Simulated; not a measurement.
**4-layer 1T-CdI2 (AA) in a perpendicular field**

Wanted: the out-of-plane response of the 4-layer 1T-CdI2 (AA). A positive field points along +c.

Calculated with an electronic-structure code; plane-wave DFT, PBE-D3(BJ), built-in PAW (set soft_1); PAW set soft_1.

**1. The starting structure**

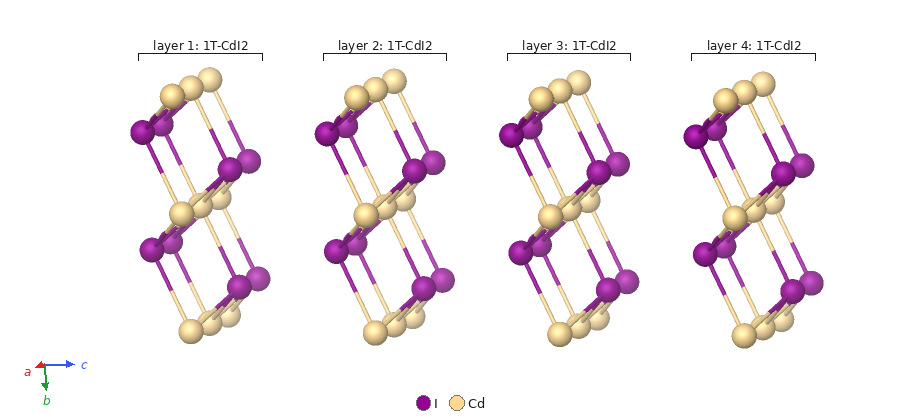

The cell as given, from the side, with the c axis across the page (iodine purple, cadmium orange). 2×2×1 cells are drawn. Some periodic images of atoms are drawn too.

The cell holds 12 atoms: 8 I and 4 Cd. Its edges and angles: a = 4.330 Å, b = 4.330 Å, c = 70.192 Å, α = 90.0°, β = 90.0°, γ = 120.0°. Regions: layer 1: 1T-CdI2, 3 atoms (2 I and 1 Cd); layer 2: 1T-CdI2, 3 atoms (2 I and 1 Cd); layer 3: 1T-CdI2, 3 atoms (2 I and 1 Cd); layer 4: 1T-CdI2, 3 atoms (2 I and 1 Cd). Vacuum lies along c.

**2. Relaxation**

The starting cell is a guess, so the in-plane lattice and the atoms are relaxed first, with the slab cut off from its images along the normal.

input.yaml reads:

```yaml
crystal:
  lattice:
    - [4.33, 0.0, 0.0]
    - [-2.165, 3.7498899984, 0.0]
    - [0.0, 0.0, 70.1917306347]
  atoms:
    - { symbol: I, position: [0.6666666667, 0.3333333333, 0.3604413194] }
    - { symbol: Cd, position: [0.0, 0.0, 0.3777007076] }
    - { symbol: I, position: [0.3333333333, 0.6666666667, 0.3949600958] }
    - { symbol: I, position: [0.6666666667, 0.3333333333, 0.441974181] }
    - { symbol: Cd, position: [0.0, 0.0, 0.4592335692] }
    - { symbol: I, position: [0.3333333333, 0.6666666667, 0.4764929574] }
    - { symbol: I, position: [0.6666666667, 0.3333333333, 0.5235070426] }
    - { symbol: Cd, position: [0.0, 0.0, 0.5407664308] }
    - { symbol: I, position: [0.3333333333, 0.6666666667, 0.558025819] }
    - { symbol: I, position: [0.6666666667, 0.3333333333, 0.6050399042] }
    - { symbol: Cd, position: [0.0, 0.0, 0.6222992924] }
    - { symbol: I, position: [0.3333333333, 0.6666666667, 0.6395586806] }
  periodic: [true, true, false]
kpoints:
  mp_grid: { grid: [12, 12, 1] }
hamiltonian:
  xc: pbe
  dispersion: d3bj
  pseudopotentials: { kind: paw, paw: { folder: soft_1 } }
scf:
  occupations: { method: fermi_dirac, width: 0.05 }
  convergence: { dr2_threshold: 1.0e-09 }
relax:
  f_tol: 0.004
  max_steps: 90
  cell: {}
output:
  write_potential: true
  write_density: true
  volumetric_format: npy
```

Launch:

```bash
> dft run input.yaml --threads 4 --pin off --max-ram 12288MiB --backend cpu --events-out ev --progress --plain --runs-dir out
```

Numbers of over 12 decimals in the logs are rounded to 6 here.

Output:

```text
Warning: relax.cell: scf.convergence.dr2_threshold = 1e-9 eV is looser than the 1.37037843579e-10 eV advised for a relaxation that steers and ends on the stress (1e-10 eV for each atom of the cell: 12, times the square of relax.cell.stress_2d_tol = 0.05 N/m over 29.6 Å (the atoms' height at the walk's start and 5 Å past either face), 1.690e-2 GPa, over a crystal's default 0.05). What an SCF threshold leaves in a stress goes as its square root, and in the free energy as the threshold itself, and one threshold admits the most on a small cell: [figures from the program's tests cut] Set scf.convergence.dr2_threshold to 1.37037843579e-10 eV or tighter. [rest of the remark cut]
Engine: dft, x86_64-unknown-linux-gnu
Pseudopotentials: kind: paw
Pseudopotential: I, paw, valence charge 17, recommended cutoff 420 eV (normal), soft_1/I.paw
Pseudopotential: Cd, paw, valence charge 20, recommended cutoff 420 eV (normal), soft_1/Cd.paw
Functional definition: PBE
  parameter kappa = 0.804
  parameter beta = 0.066725
  exchange = pbe_x(kappa = kappa, mu = beta*pi^2/3)
  correlation = pbe_c(beta = beta)
Crystal: 12 atoms, lattice volume = 1139.705 Å³
Basis set: ecut = 420 eV, 22309 PW (Γ), exchange–correlation on 60×60×960 points (8 copies of the dense FFT grid, shifted against one another)
Bands: 130, of which v1, the nominal top of the filled ones, is band 108 counted from 1 (107 counted from 0)
Symmetry: 12 space group operations
Space group: P-3m1 (ITA 164), of the structure as read, at distance tolerance 1.0e-4 Å
k-points: 19 of 144
Non-local potential: I, projectors of the file, l = 0: 2, l = 1: 2, l = 2: 2, l = 3: 1
Non-local potential: Cd, projectors of the file, l = 0: 3, l = 1: 2, l = 2: 2, l = 3: 1
PAW form: soft (Blöchl's): semilocal exchange-correlation on the pseudo side does not see the compensation charge
PAW one-centre angular grid: I, 590 points (default); XC on 64 Gauss nodes
PAW one-centre angular grid: Cd, 590 points (default); XC on 64 Gauss nodes
Initial density: superposition of atomic densities (neutral atoms: chi_scale 0, normalization atom)
Initial wavefunctions: pseudopotential atomic-orbital guess
Functional: x = pbe(κ = 0.804, μ = 0.219515), c = pbe(β = 0.066725)
iter 1 solved again at ethr=1.86e-3 eV; its pass at ethr=3.10e-3 eV (dr2=4.01e0 eV) is discarded
SCF iter   1: F=—  HF=-93128.611122 eV  |F-HF|=—  |Δ(HF+E_count)|=         —  Δρ=1.27e-2  dr2=4.03e0  ethr=1.86e-3  ⟨swp⟩=6.1  Hψ=19667  notcnv=0  defer=1
preconditioner: auto → Resta (q_TF=auto, 2.068 Å⁻¹)  ε∞=1.9  [insulator: Δε(μ)=2.652 eV  Ē_g=11.547 eV  σ=0.050 eV  W_gap=1.00  n_scr=208 (ndim 8)  ℏωp=11.2 eV  f_vac=0.673  D(μ)=0.00/eV (n_scr^D=0)  ε∞_Penn≈1.9  vacuum switching on, ρ_ref=9.7e-3 e/Å³]
SCF iter   2: F=—  HF=-93127.369988 eV  |F-HF|=—  |Δ(HF+E_count)|=    1.24e0  Δρ=6.12e-3  dr2=3.71e-1  ethr=1.86e-3  ⟨swp⟩=5.4  Hψ=5682  notcnv=0  defer=45
SCF iter   3: F=—  HF=-93127.275467 eV  |F-HF|=—  |Δ(HF+E_count)|=   9.45e-2  Δρ=1.95e-3  dr2=4.04e-2  ethr=1.72e-4  ⟨swp⟩=3.1  Hψ=5012  notcnv=0  defer=312
SCF iter   4: F=—  HF=-93127.273483 eV  |F-HF|=—  |Δ(HF+E_count)|=   1.98e-3  Δρ=6.14e-4  dr2=3.25e-3  ethr=1.87e-5  ⟨swp⟩=2.9  Hψ=4343  notcnv=0  defer=312
SCF iter   5: F=—  HF=-93127.274737 eV  |F-HF|=—  |Δ(HF+E_count)|=   1.25e-3  Δρ=1.68e-4  dr2=2.28e-3  ethr=1.50e-6  ⟨swp⟩=3.5  Hψ=4503  notcnv=0  defer=312
SCF iter   6: F=—  HF=-93127.274465 eV  |F-HF|=—  |Δ(HF+E_count)|=   2.72e-4  Δρ=6.95e-5  dr2=1.21e-4  ethr=1.06e-6  ⟨swp⟩=2.9  Hψ=3558  notcnv=0  defer=312
SCF iter   7: F=—  HF=-93127.274492 eV  |F-HF|=—  |Δ(HF+E_count)|=   2.71e-5  Δρ=2.14e-5  dr2=8.10e-6  ethr=5.61e-8  ⟨swp⟩=3.2  Hψ=3989  notcnv=0  defer=312
SCF iter   8: F=—  HF=-93127.274857 eV  |F-HF|=—  |Δ(HF+E_count)|=   3.64e-4  Δρ=8.38e-6  dr2=3.61e-6  ethr=3.75e-9  ⟨swp⟩=4.1  Hψ=4701  notcnv=0  defer=321
SCF iter   9: F=—  HF=-93127.274857 eV  |F-HF|=—  |Δ(HF+E_count)|=   2.58e-7  Δρ=3.64e-6  dr2=2.72e-7  ethr=1.67e-9  ⟨swp⟩=2.9  Hψ=3553  notcnv=0  defer=321
SCF iter  10: F=—  HF=-93127.274857 eV  |F-HF|=—  |Δ(HF+E_count)|=   1.27e-7  Δρ=1.15e-6  dr2=1.78e-8  ethr=1.26e-10  ⟨swp⟩=3.4  Hψ=3978  notcnv=0  defer=321
SCF iter  11: F=—  HF=-93127.274857 eV  |F-HF|=—  |Δ(HF+E_count)|=   2.41e-8  Δρ=3.33e-7  dr2=1.67e-9  ethr=8.23e-12  ⟨swp⟩=3.8  Hψ=4624  notcnv=0  defer=321
SCF iter  12: F=-93127.274857 eV  HF=-93127.274857 eV  |F-HF|=3.75e-9  |Δ(HF+E_count)|=   3.93e-9  Δρ=8.36e-8  dr2=7.11e-11  ethr=1.00e-12  ⟨swp⟩=11.9  Hψ=16626  notcnv=0
SCF 1 converged in 12 iterations: F = -93127.274857 eV  dr2 = 7.11e-11
  greatest PAW one-centre occupation: 1.000 electrons in one spin orbital (limit 2), on the Cd atom at site 7 (counted from 0), in its partial waves of l = 0
relax step   1: F+E_penalty+E_count = -93127.27485707 eV  Δ(F+E_penalty+E_count) = +0.000e0 eV  max|allowed force component| = 3.190e0 eV/Å  Δτ_max = 0.0000 Å  P = +31.061 N/m  Ω = 1139.705 Å³  fix = [c, alpha, beta]  reactions: c +0.000 N/m  (12 SCF iters, accepted)
Crystal: 12 atoms, lattice volume = 1175.034 Å³
Basis set: ecut = 420 eV, 23161 PW (Γ), exchange–correlation on 60×60×960 points (8 copies of the dense FFT grid, shifted against one another)
Initial density: handed on by an earlier stage of this run
Initial wavefunctions: those handed on with the density
iter 1 solved again at ethr=2.81e-5 eV; its pass at ethr=3.10e-3 eV (dr2=6.06e-2 eV) is discarded
SCF iter   1: F=—  HF=-93131.205803 eV  |F-HF|=—  |Δ(HF+E_count)|=         —  Δρ=2.74e-3  dr2=5.76e-2  ethr=2.81e-5  ⟨swp⟩=8.6  Hψ=17219  notcnv=0
preconditioner: auto → Resta (q_TF=auto, 2.057 Å⁻¹)  ε∞=1.9  [insulator: Δε(μ)=1.887 eV  Ē_g=11.575 eV  σ=0.050 eV  W_gap=1.00  n_scr=206 (ndim 8)  ℏωp=11.0 eV  f_vac=0.669  D(μ)=0.00/eV (n_scr^D=0)  ε∞_Penn≈1.9  vacuum switching on, ρ_ref=9.7e-3 e/Å³]
SCF iter   2: F=—  HF=-93131.205865 eV  |F-HF|=—  |Δ(HF+E_count)|=   6.22e-5  Δρ=1.37e-3  dr2=1.28e-2  ethr=2.66e-5  ⟨swp⟩=3.8  Hψ=3671  notcnv=0  defer=5
SCF iter   3: F=—  HF=-93131.210872 eV  |F-HF|=—  |Δ(HF+E_count)|=   5.01e-3  Δρ=3.16e-4  dr2=6.79e-3  ethr=5.93e-6  ⟨swp⟩=2.8  Hψ=4742  notcnv=0  defer=18
SCF iter   4: F=—  HF=-93131.210238 eV  |F-HF|=—  |Δ(HF+E_count)|=   6.34e-4  Δρ=1.50e-4  dr2=7.75e-4  ethr=3.14e-6  ⟨swp⟩=3.3  Hψ=3793  notcnv=0  defer=24
SCF iter   5: F=—  HF=-93131.210226 eV  |F-HF|=—  |Δ(HF+E_count)|=   1.20e-5  Δρ=5.33e-5  dr2=4.16e-5  ethr=3.59e-7  ⟨swp⟩=3.0  Hψ=3991  notcnv=0  defer=24
SCF iter   6: F=—  HF=-93131.210176 eV  |F-HF|=—  |Δ(HF+E_count)|=   4.96e-5  Δρ=2.03e-5  dr2=2.55e-5  ethr=1.92e-8  ⟨swp⟩=3.1  Hψ=4131  notcnv=0  defer=24
[...]
relax step  14: F+E_penalty+E_count = -93132.86382808 eV  Δ(F+E_penalty+E_count) = -2.486e-3 eV  max|allowed force component| = 4.494e-2 eV/Å  Δτ_max = 0.0993 Å  P = +0.005 N/m  Ω = 1092.825 Å³  energy of the carried Pulay correction = +2.432e-3 eV  fix = [c, alpha, beta]  reactions: c +0.000 N/m  (10 SCF iters, accepted)
relax step  15: F+E_penalty+E_count = -93132.86522103 eV  Δ(F+E_penalty+E_count) = -1.393e-3 eV  max|allowed force component| = 1.270e-2 eV/Å  Δτ_max = 0.0720 Å  P = +0.051 N/m  Ω = 1093.967 Å³  energy of the carried Pulay correction = +2.371e-3 eV  fix = [c, alpha, beta]  reactions: c +0.000 N/m  (10 SCF iters, accepted)
relax step  16: F+E_penalty+E_count = -93132.86537634 eV  Δ(F+E_penalty+E_count) = -1.553e-4 eV  max|allowed force component| = 1.090e-3 eV/Å  Δτ_max = 0.0190 Å  P = +0.007 N/m  Ω = 1094.212 Å³  energy of the carried Pulay correction = +2.357e-3 eV  fix = [c, alpha, beta]  reactions: c +0.000 N/m  (8 SCF iters, accepted)
Initial wavefunctions: pseudopotential atomic-orbital guess (no wavefunctions were taken with the density)
iter 1 solved again at ethr=8.53e-7 eV; its pass at ethr=3.10e-3 eV (dr2=1.84e-3 eV) is discarded
SCF iter   1: F=—  HF=-93132.863839 eV  |F-HF|=—  |Δ(HF+E_count)|=         —  Δρ=3.21e-5  dr2=2.19e-6  ethr=8.53e-7  ⟨swp⟩=8.1  Hψ=25148  notcnv=0
eigensolver tolerance schedule: the retry pair's looser diagonalisation over-reported the residual by 839.84 of it (diagonalisation noise at 0.30 of the residual, at the tolerance the schedule requests for it); recorded, not acted on — ethr = c·dr2/N_el stays at c = 1.0e-1
preconditioner: auto → Resta (q_TF=auto, 2.082 Å⁻¹)  ε∞=2.0  [insulator: Δε(μ)=2.334 eV  Ē_g=11.246 eV  σ=0.050 eV  W_gap=1.00  n_scr=208 (ndim 8)  ℏωp=11.4 eV  f_vac=0.615  D(μ)=0.00/eV (n_scr^D=0)  ε∞_Penn≈2.0  vacuum switching on, ρ_ref=9.2e-3 e/Å³]
SCF iter   2: F=—  HF=-93132.863287 eV  |F-HF|=—  |Δ(HF+E_count)|=   5.53e-4  Δρ=1.46e-5  dr2=5.67e-7  ethr=1.01e-9  ⟨swp⟩=4.3  Hψ=6711  notcnv=0
SCF iter   3: F=—  HF=-93132.863287 eV  |F-HF|=—  |Δ(HF+E_count)|=   7.84e-7  Δρ=5.00e-6  dr2=4.79e-8  ethr=2.62e-10  ⟨swp⟩=3.1  Hψ=4114  notcnv=0
SCF iter   4: F=—  HF=-93132.863287 eV  |F-HF|=—  |Δ(HF+E_count)|=   9.89e-8  Δρ=6.48e-7  dr2=4.83e-9  ethr=2.22e-11  ⟨swp⟩=3.0  Hψ=5350  notcnv=0
SCF iter   5: F=—  HF=-93132.863287 eV  |F-HF|=—  |Δ(HF+E_count)|=   1.44e-9  Δρ=2.36e-7  dr2=1.03e-9  ethr=1.00e-12  ⟨swp⟩=19.9  Hψ=20538  notcnv=0
SCF iter   6: F=-93132.863287 eV  HF=-93132.863287 eV  |F-HF|=3.46e-9  |Δ(HF+E_count)|=   1.00e-9  Δρ=1.06e-7  dr2=1.41e-10  ethr=1.00e-12  ⟨swp⟩=8.5  Hψ=11901  notcnv=0
SCF 17 converged in 6 iterations: F = -93132.863287 eV  dr2 = 1.41e-10
relax step  17: F+E_penalty+E_count = -93132.86328738 eV  Δ(F+E_penalty+E_count) = +2.089e-3 eV  max|allowed force component| = 1.136e-3 eV/Å  Δτ_max = 0.0000 Å  P = -0.001 N/m  Ω = 1094.212 Å³  fix = [c, alpha, beta]  reactions: c -0.000 N/m  stress off target by 6.93e-4 N/m on what of the cell is left free  SCF on the basis re-selected at this cell (its energy is not comparable with the rows above)  (6 SCF iters)
basis re-selected at this cell: Δ(F+E_penalty+E_count) = +2.089e-3 eV, ΔP = -0.008 N/m vs the last step (what re-selecting the basis moved, of the pressure what is left beyond the Pulay correction that the steps carried, after the strain that the cell walked since its last selection, with what the two solves' SCF thresholds leave and, on support functions, any second-order correction that the steps lacked; it is no m [...]
WARN: The output density's exchange-correlation potential varies sharply where the density is thin. Do not read a vacuum level from v_tot or v_xc, or from such a field of the output density. On a cell that repeats whose density bears no net charge and no dipole along the vacuum's axis use v_es (v_loc + v_h of the components); under efield.dipole_correction with no amplitude use v_es + v_field, which holds any externa [...]
SCF converged after 6 iterations
Free energy (F): -93132.863287 eV
Harris-Foulkes:  -93132.863287 eV  (|F-HF|=3.46e-9)
Internal energy: -93132.863287 eV  (E = F + TS)
E sigma→0 (E₀):  -93132.863287 eV
Fermi energy:    -5.043478 eV
--- Per-component energies (eV) ---
  E_band       = -7724.067790
  E_kinetic    = 3033.831048
  E_local      = -2356544.186627  (includes V_loc(G=0)·N_el)
  E_nonlocal   = 1405.011296
  E_hartree    = 1175455.137984
  E_xc         = -1488.448526
  E_vxc        = -1671.065522  (∫ρ·V_xc dr)
  E_paw        = -54667.287163  (= ΣΔE_a)
  E_vpaw       = -4857.903039  (= ΣTr[D̂ρ^β])
  E_aug_tail   = -0.018615  (compensation charges beyond the density's cutoff)
  E_ewald      = 1139676.840969
  E_disp       = -3.743655  (pairwise vdW)
  E_smearing   = -0.000000  (= −TS)
  E_closure    = 0.000000  (closes the sum)
  Σ components = -93132.863287   (vs F -93132.863287, Δ=0.00e0)
--- Forces (eV/Å), atoms counted from 1 ---
  atom   1  I     -0.00000000    -0.00000000    -0.00050159
  atom   2  Cd     0.00000000     0.00000000     0.00024208
  atom   3  I      0.00000000     0.00000000     0.00009189
  atom   4  I     -0.00000000    -0.00000000    -0.00058867
  atom   5  Cd    -0.00000000     0.00000000     0.00049688
  atom   6  I     -0.00000000     0.00000000     0.00113559
  atom   7  I     -0.00000000    -0.00000000    -0.00113559
  atom   8  Cd     0.00000000    -0.00000000    -0.00049688
  atom   9  I      0.00000000     0.00000000     0.00058867
  atom  10  I     -0.00000000    -0.00000000    -0.00009189
  atom  11  Cd     0.00000000    -0.00000000    -0.00024208
  atom  12  I      0.00000000     0.00000000     0.00050159
  max |Σ_I F_I| component: 1.85e-17 eV/Å
--- 2D stress c σ (N/m, compression-positive) ---
       -0.000693      -0.000000      -0.000000
        0.000000      -0.000693      -0.000000
       -0.000000      -0.000000      -0.000000
  P = ½ c Tr σ = -0.0007 N/m
--- Band table (eV; the first three rows and the last of 19) ---
  k-point 0: bands = [... 104 lower, -6.2792, -6.2792, -6.2557, -6.2557, -3.7118, -3.4401, -3.0754, -2.7554, ... 18 higher]
  k-point 1: bands = [... 104 lower, -6.3901, -6.3263, -6.2731, -6.2439, -3.4262, -3.2246, -2.9513, -2.7193, ... 18 higher]
  k-point 2: bands = [... 104 lower, -6.3973, -6.3614, -6.2924, -6.2506, -3.0348, -2.9609, -2.8516, -2.7459, ... 18 higher]
  k-point 18: bands = [... 104 lower, -6.7810, -6.7810, -6.5826, -6.5826, -3.5692, -3.3676, -3.1146, -2.9041, ... 18 higher]
  ° read free of the cell's end (the report's vacuum.weakly_bound_levels)
  °? not known for the slab's own: over its row's bound_up_to_ev there, or no deeper under its free states than its continued_xc_part_ev in size
--- Relaxed structure (16 steps of the walk, 15 accepted, 1 SCFs on fresh bases) ---
  F+E_penalty+E_count = -93132.86328738 eV   max|allowed force component| = 1.136e-3 eV/Å   (the final SCF, on the basis selected at the relaxed cell)
  cell:  # Å, volume = 1094.2125 Å³
    - [4.242702, 0, 0]
    - [-2.121351, 3.674288, 0]
    - [0, 0, 70.1917306347]
  atoms:
    - { symbol: I, position: [0.666667, 0.333333, 0.329269] }
    - { symbol: Cd, position: [-4.262759202725388e-17, 0, 0.354015] }
    - { symbol: I, position: [0.333333, 0.666667, 0.378680] }
    - { symbol: I, position: [0.666667, 0.333333, 0.426708] }
    - { symbol: Cd, position: [-1.417974951318697e-17, 0, 0.451355] }
    - { symbol: I, position: [0.333333, 0.666667, 0.476002] }
    - { symbol: I, position: [0.666667, 0.333333, 0.523998] }
    - { symbol: Cd, position: [1.4179749513186967e-17, 0, 0.548645] }
    - { symbol: I, position: [0.333333, 0.666667, 0.573292] }
    - { symbol: I, position: [0.666667, 0.333333, 0.621320] }
    - { symbol: Cd, position: [4.262759202725387e-17, 0, 0.645985] }
    - { symbol: I, position: [0.333333, 0.666667, 0.670731] }
```

Run time: 9 min. Hardware: 4 threads of Intel Xeon Platinum 8488C (Sapphire Rapids), shared host; peak memory 3.9 GiB.

Step by step:

```csv
step,energy less that of the first step (eV),largest force component (eV/Å),volume (Å³)
1,0.0000,3.1900,1139.70
2,-3.9357,1.4307,1175.03
3,-4.7840,0.6112,1176.20
4,-4.9856,0.2621,1175.92
5,-5.1328,0.1867,1162.93
6,-5.2526,0.1321,1151.85
7,-5.3570,0.1117,1140.14
8,-5.4433,0.0743,1127.71
9,-5.5087,0.0479,1116.86
10,-5.5536,0.0362,1106.85
11,-5.5768,0.0545,1102.77
12,-5.5771,0.1440,1089.74
13,-5.5865,0.0146,1099.52
14,-5.5890,0.0449,1092.83
15,-5.5904,0.0127,1093.97
16,-5.5905,0.0011,1094.21
17*,-5.5884,0.0011,1094.21
```

Relaxation steps marked * repeat the geometry before them on a plane-wave basis chosen anew for their cell, so energy and pressure can jump there. Relaxation step 12 was tried and not accepted.

The run keeps the 12 symmetry operations that it works with, so distortions that break them were not tested.

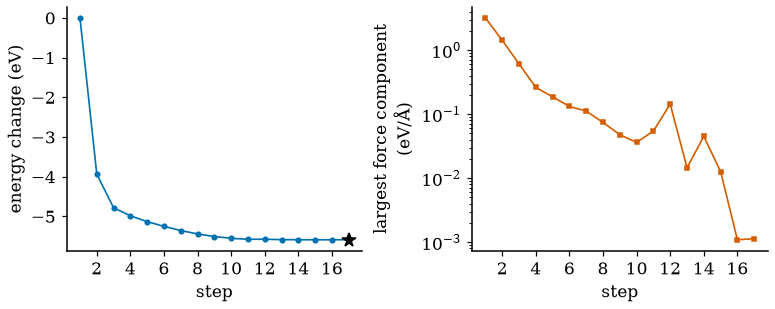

Energy and largest force along the relaxation. Stars mark steps on a basis chosen anew.

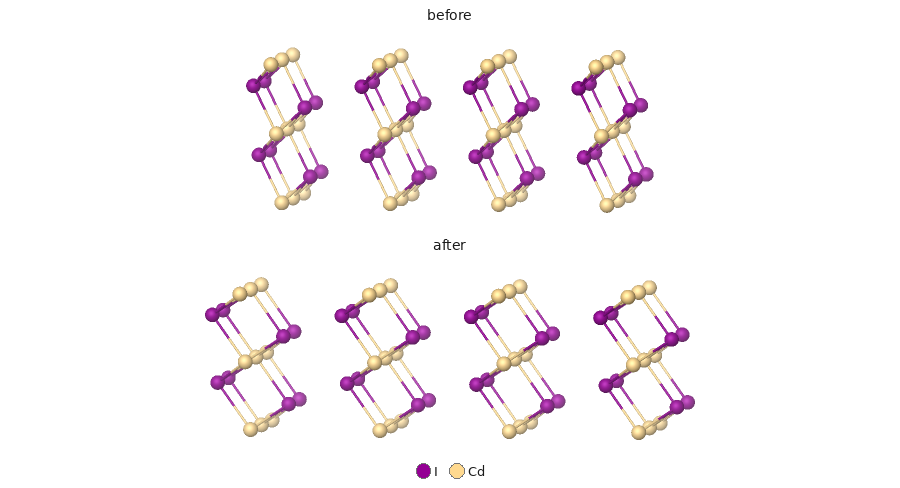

Before and after, at one scale.

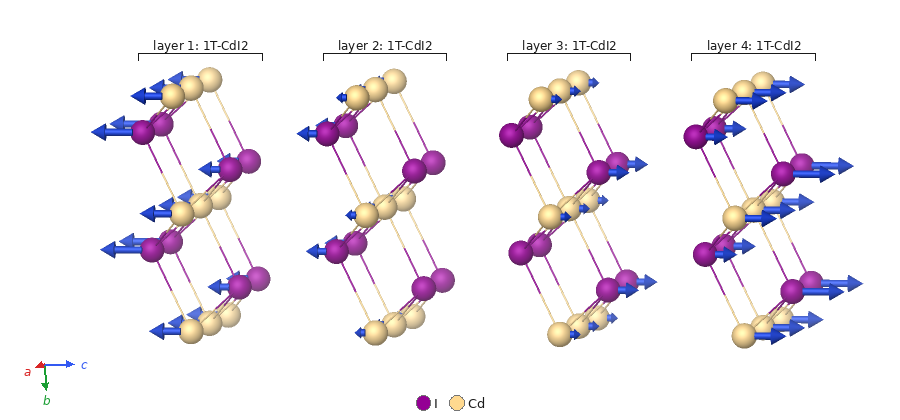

Displacements in the relaxation, scaled, measured against the changing cell; the longest in the cell stands for 2.19 Å. 2×2×1 cells are drawn. Some periodic images of atoms are drawn too.

```csv
cell as run,before,after,change
a (Å),4.330,4.243,-2.0 %
b (Å),4.330,4.243,-2.0 %
```

The atoms that moved most (Å, along periodic axes as changes of fractional coordinates times the final cell, across vacuum about the mean position):

```csv
atom,dx,dy,dz,length
I12,0.000,0.000,2.188,2.188
I1,0.000,0.000,-2.188,2.188
Cd11,0.000,0.000,1.663,1.663
Cd2,0.000,0.000,-1.663,1.663
I3,0.000,0.000,-1.143,1.143
I10,0.000,0.000,1.143,1.143
I4,0.000,0.000,-1.072,1.072
I9,0.000,0.000,1.072,1.072
```

This step gave:

| Item | Value |
| --- | --- |
| gap on the k-mesh | 2.334 eV |

The lattice constant a goes from 4.330 to 4.243 Å.

(Part 1 of 3 ends here.)

[Logs are printed without paths, hosts, clocks, repeated set-up lines and the standing remarks that a program may print on its own settings, such as how far it seeks lower states.]

[Hosts, paths, dates, database ids (printed as entryN), source tags and the programs' standing remarks are cut or masked in the printed files.]

[Maps of the electrostatic potential energy from the program leave out the sawtooth potential of an applied field or a dipole correction, so their vacuum need not be flat; planar profiles and work functions include it.]
